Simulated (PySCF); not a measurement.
**CN (SMILES [C]#N): U-r2SCAN/cc-pVTZ**

Aim: the vertical doublet–quartet gap of CN at U-r2SCAN/cc-pVTZ, from 2 runs. Input form: a Python script.

Program for the calculation: PySCF 2.14.0.

3 further runs of the same task are left out: 3 set aside as unsound or not needed.

**1. Starting point**

CN: 2 atoms, total charge 0, spin state doublet. As SMILES, `[C]#N`. The coordinates come from a PBE0-D4/def2-TZVP relaxation.

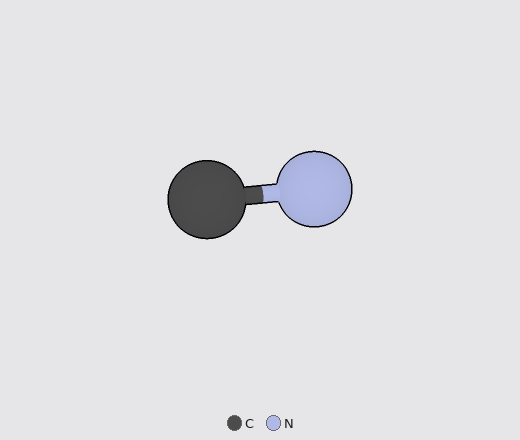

The structure, seen from a chosen angle (carbon dark grey, nitrogen light blue).

**2. A single-point energy at U-r2SCAN/cc-pVTZ**

Input file input.py:

```python
# [C]#N
from pyscf import gto, dft

mol = gto.Mole()
mol.atom = [
    ('C', (0.495600, -0.160400, 0.255200)),
    ('N', (-0.495600, 0.160400, -0.255200)),
]
mol.verbose = 3
mol.max_memory = 1860
mol.basis = 'cc-pvtz'
mol.spin = 1
mol.build()

mf = dft.UKS(mol, xc='r2scan')
mf.conv_tol = 1e-10
mf.grids.level = 5
mf.kernel()
if not mf.converged:
    mf = mf.newton().run(mf.mo_coeff, mf.mo_occ)

energy = mf.e_tot
print(f'total energy: {energy:.8f} hartree')
```

Run with:

```
$ OMP_NUM_THREADS=1 python input.py
```

What it wrote:

```text
converged SCF energy = -92.6947874939379  <S^2> = 0.76360934  2S+1 = 2.0135633
total energy: -92.69478749 hartree
```

Run time: 12 s. Hardware: 1 thread of Arm Neoverse V2, shared host; peak memory 0.33 GiB.

**3. The quartet at the same level**

Input file input.py:

```python
from pyscf import gto, dft

mol = gto.M(
    atom=[
    ('C', (0.495600, -0.160400, 0.255200)),
    ('N', (-0.495600, 0.160400, -0.255200)),
],
    basis='cc-pvtz',
    max_memory=1860,
    spin=3,
    charge=0,
    verbose=3,
)

mf = dft.UKS(mol)
mf.xc = 'r2scan'
mf.grids.level = 5
mf.conv_tol = 1e-10
mf.kernel()
if not mf.converged:
    mf = mf.newton().run(mf.mo_coeff, mf.mo_occ)

e_final = mf.e_tot
print('E(%s) = %.9f' % ('R2SCAN', e_final))
```

Run with:

```
$ OMP_NUM_THREADS=1 python input.py
```

What it wrote:

```text
WARN: HOMO -0.0266391831231726 >= LUMO -0.380302263316639

WARN: HOMO -0.122070285832155 >= LUMO -0.284641761966661

WARN: HOMO -0.121688655951848 >= LUMO -0.286260940779039

WARN: HOMO -0.116294029441324 >= LUMO -0.259422512299514

WARN: HOMO -0.122915062647706 >= LUMO -0.261672064025692

WARN: HOMO -0.120770148828544 >= LUMO -0.259297560496613

WARN: HOMO -0.12088150654542 >= LUMO -0.259520462752803

WARN: HOMO -0.120880955937613 >= LUMO -0.259233229168158

WARN: HOMO -0.120865372355343 >= LUMO -0.259281549642894

WARN: HOMO -0.120867781856818 >= LUMO -0.259288494403256

WARN: HOMO -0.120865636805334 >= LUMO -0.259286613436226

WARN: HOMO -0.120865968832394 >= LUMO -0.259287263250011

WARN: HOMO -0.120865954755166 >= LUMO -0.259287121831841

converged SCF energy = -92.4655057731113  <S^2> = 3.7622142  2S+1 = 4.0061025
E(R2SCAN) = -92.465505773
```

Wall time 12 s (1 thread of Arm Neoverse V2, shared host); peak memory 0.33 GiB.

**4. What came out**

Level: U-r2SCAN/cc-pVTZ.

| quantity | value |
| --- | --- |
| doublet: total energy | -92.69479 Eh |
| doublet: dipole moment | 1.40 D |
| doublet: HOMO energy (highest over α and β) | -9.67 eV |
| doublet: LUMO energy (lowest over α and β) | -7.03 eV |
| doublet: ⟨S²⟩ | 0.764 |
| quartet: total energy | -92.46551 Eh |
| quartet: dipole moment | 1.20 D |
| quartet: HOMO energy (highest over α and β) | -3.29 eV |
| quartet: ⟨S²⟩ | 3.762 |
| vertical energy of the quartet above the doublet | 6.239 eV |

**Reading.** At this shape the quartet lies 6.24 eV (144 kcal/mol) above the doublet.
